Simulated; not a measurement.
SnH5SO2Cl: several calculations on one system

### Relaxation

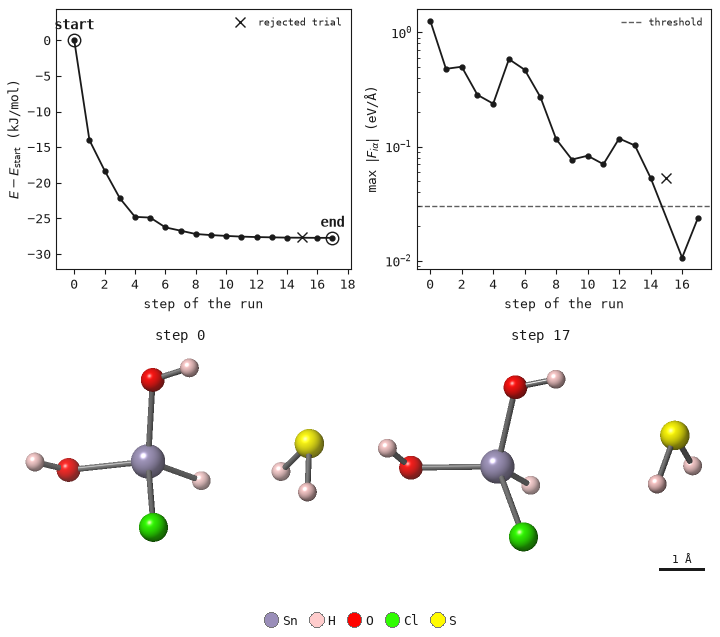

First and last geometry of a relaxation of SnH5SO2Cl, with the history of the run. A ball-and-stick model, seen at a tilt.

The run was meant to prepare an end point of a later path (reaction) calculation, from a guessed geometry; whether the relaxed structure still is that end point isn't judged here.

These are results of RHF/def2-SVP, not measurements.

Input file:
```yaml
crystal:
  periodic: [false, false, false]
  atoms:
    - { symbol: Sn, position_ang: [0.170943, -0.230692, -0.068162] }
    - { symbol: H, position_ang: [-0.16674, -0.359707, 1.616468] }
    - { symbol: O, position_ang: [2.085764, -0.153796, -0.354064] }
    - { symbol: H, position_ang: [2.408428, -0.112838, -1.244572] }
    - { symbol: O, position_ang: [-0.566706, 1.329997, -0.955527] }
    - { symbol: H, position_ang: [-1.50257, 1.456999, -0.897816] }
    - { symbol: Cl, position_ang: [-0.606211, -2.147764, -1.185587] }
    - { symbol: S, position_ang: [-3.161376, -0.081139, 1.401656] }
    - { symbol: H, position_ang: [-3.340911, -1.331168, 0.963957] }
    - { symbol: H, position_ang: [-1.991422, -0.373093, 2.053445] }
basis:
  gaussian: { orbitals: def2-SVP }
hamiltonian:
  xc: hf
relax:
  f_tol: 0.03
  max_steps: 50
```

Launched with:
```bash
dft run input.yaml --threads 2 --pin off --max-ram 3072MiB --backend cpu --events-out ev --progress --plain --runs-dir out
```

### Did the run converge, and what did it change?

It converged. The largest move after the best rigid fit is that of H10, 1.21 Å. Largest moves by element: H 1.21 Å, Cl 0.51 Å, O 0.50 Å, S 0.45 Å, Sn 0.35 Å. Among the contacts that change: S8–H10 1.371 → 1.335 Å, Sn1–H2 1.723 → 1.687 Å. Over 16 accepted moves (17 points after the start) the energy falls by 27.7 kJ/mol. The largest force component goes from 1.3 to 0.024 eV/Å. The line search rejected the trial step at point 15 of the run, counted from 0. Cost: 26 s on 2 threads of Intel(R) Xeon(R) 6975P-C (Granite Rapids), on a shared host, peak memory 0.29 GiB.

Limits of the set-up: Hartree-Fock leaves out electron correlation.

### Relaxation

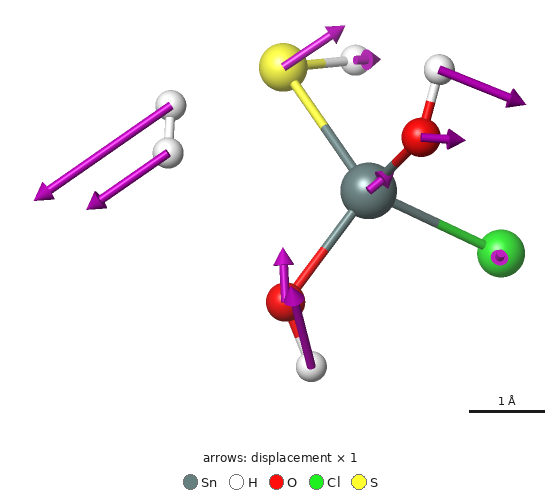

A relaxation of SnH5SO2Cl. The starting structure is drawn; purple arrows show the displacements, at their true length. The two geometries are superimposed by the best rigid fit.

Style: ball-and-stick. Shown at a tilt.

The run was meant to prepare an end point of a later path (reaction) calculation, from a guessed geometry; whether the relaxed structure still is that end point isn't judged here.

All numbers below come from RHF/def2-SVP. Settings: no spin polarisation; force threshold 0.03 eV/Å; at most 50 steps.

What happened in the run?

Answer. The energy falls by 18.7 kJ/mol in 40 accepted moves (48 points after the start). Largest force component: 1.5 eV/Å at the start, 0.02 eV/Å at the end. The line search rejected the trial steps at points 5, 7, 13, 16, 20, 27, 45, 47 of the run, counted from 0. The forces were under the threshold at step 26 (counted from 0), but the run went on from there. The atom that moves furthest after the best rigid fit is an H atom (2.27 Å). Largest moves by element: H 2.27 Å, S 1.01 Å, O 0.75 Å, Sn 0.48 Å, Cl 0.29 Å. Near-neighbour distances that change, for instance: S–Sn 2.425 → 2.386 Å, H–H 0.712 → 0.748 Å. Among the angles between lasting bonds that change: O–Sn–Cl 107.4° → 109.8°, O–Sn–O 106.5° → 104.1°. Among other motions, groups turn about O–Sn by about 75°, O–Sn by about 30°, S–Sn by about 25°.

Limits of the set-up: the start holds two separate molecules, 2.6 Å apart at their closest, whose relative position is a soft coordinate and is computed without a dispersion correction; Hartree-Fock leaves out electron correlation.

### Path

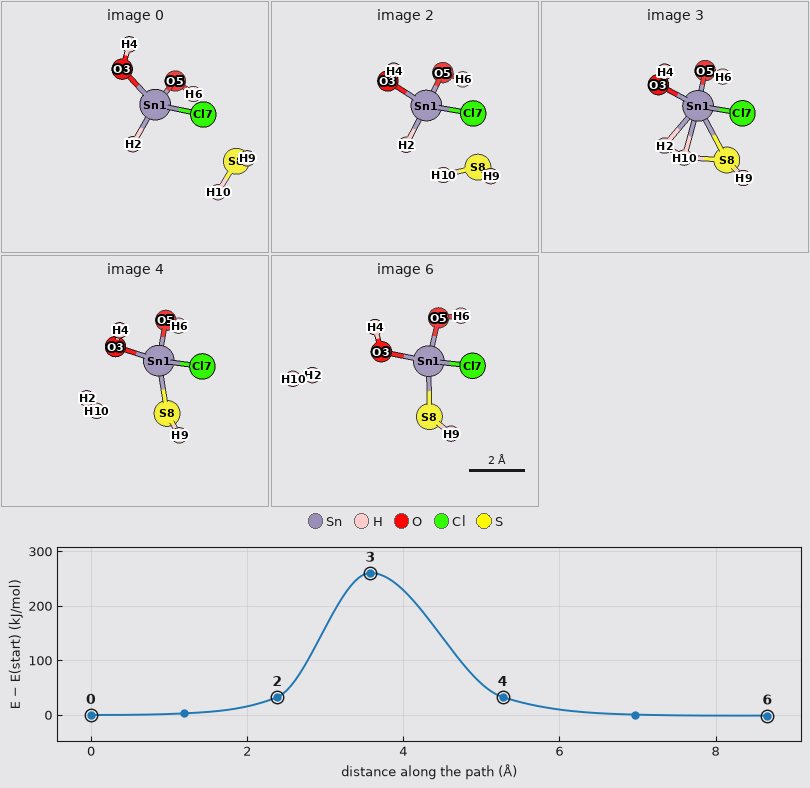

A nudged-elastic-band calculation for SnH5SO2Cl, made up at the start of SnH₃O₂Cl and H2S. Images are numbered from 0 (start) to 6 (end). A ball-and-stick model, seen from a free direction.

All numbers below come from RHF/def2-SVP. Run with 5 movable images; climbing image; force threshold 0.03 eV/Å; iteration limit 60; starting path through a guess of the saddle point.

Describe the mechanism and the energy profile.

Answer. Breaking: S8–H10 (1.33 → 1.72 at the top → 5.38 Å), Sn1–H2 (1.69 → 1.94 at the top → 4.31 Å). Forming: H2–H10 (3.91 → 0.99 at the top → 0.75 Å), Sn1–S8 (4.16 → 2.73 at the top → 2.39 Å). The two ends have nearly the same energy, and the highest point, image 3, lies 260.6 kJ/mol above the start. The band converged in 34 iterations. The largest component of the band force went from 44 to 0.027 eV/Å. The climbing image converged on the top of the path. Its vibrational analysis gives 2 imaginary modes over 30i cm⁻¹, so it isn't confirmed as a transition state.

Limits of the set-up: the start holds two separate molecules, 2.9 Å apart at their closest, whose relative position is a soft coordinate and is computed without a dispersion correction; Hartree-Fock leaves out electron correlation.

The run took 3.8 min on 2 threads of Intel(R) Xeon(R) 6975P-C (Granite Rapids) (shared host), peak memory 0.31 GiB.
